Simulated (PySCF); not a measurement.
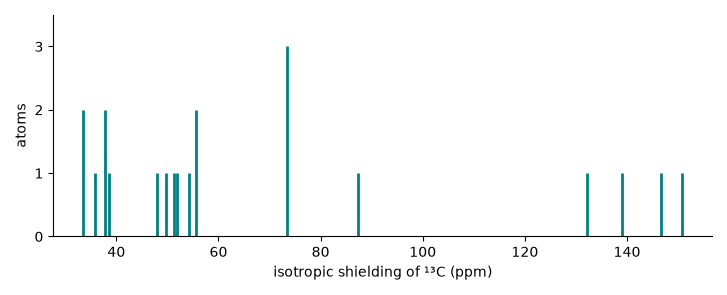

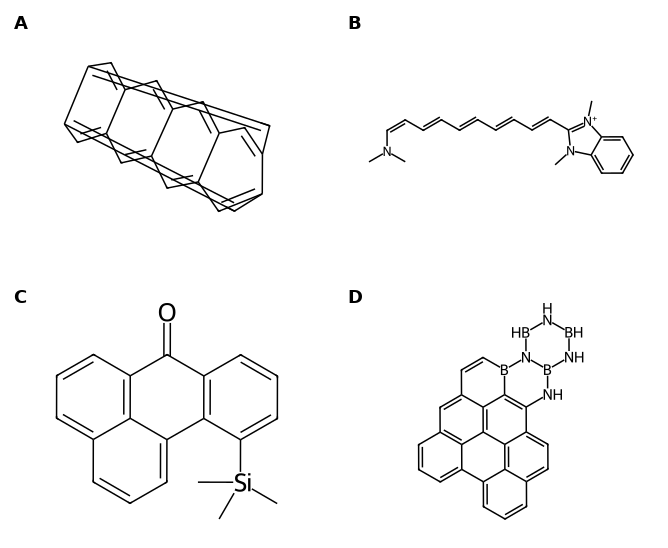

The sticks are computed shieldings of one of the molecules, for one fixed geometry (GFN2-xTB) with near-equal lines merged to their mean. Low shielding means a high chemical shift. Method: GIAO B97-D/pcSseg-1 NMR shielding, non-relativistic, gas phase (PySCF 2.14.0).

**Which molecule gives this pattern?**

B, `CN(C)\C=C/C=C/C=C/C=C/C=C/c1n(C)c2ccccc2[n+]1C`. Its 21 C atoms give lines at 33.5 (2 atoms), 35.9, 37.8 (2 atoms), 38.5, 48.0, 49.8, 51.3, 51.9, 54.2, 55.6 (2 atoms), 73.4 (3 atoms), 87.4, 132.3, 139.1, 146.6, 150.8 ppm.

The geometry is semi-empirical. Around B, Si such bond lengths and angles can be off by a tenth of an ångström or more and by several degrees, and values that hang on the shape move with them.

Cost: 4 timed runs behind this (B97-D/pcSseg-1 NMR shielding; inputs of 30 to 50 atoms) took 63 s to 2.8 min of wall time each, on 1 to 2 threads of various Arm Neoverse and Intel Xeon processors. The hosts were shared, so the times are rough.
